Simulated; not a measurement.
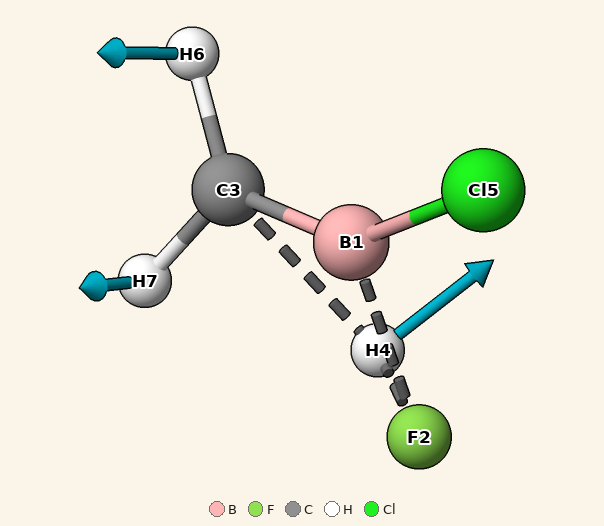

The arrows show one normal mode. Broken sticks mark bonds that form or break. Harmonic vibrations computed with RKS PBE0-D4/def2-TZVP at a stationary point of the same level. It is a saddle point of order 1.

> At what wavenumber does it lie?

782 cm⁻¹; it is mode 8 of 15 counted from the lowest.

Time and hardware: the PBE0-D4/def2-TZVP vibrational analysis behind this took 1.8 min of wall time on 2 threads of Intel Xeon Platinum 8259CL. Shared host; development build.
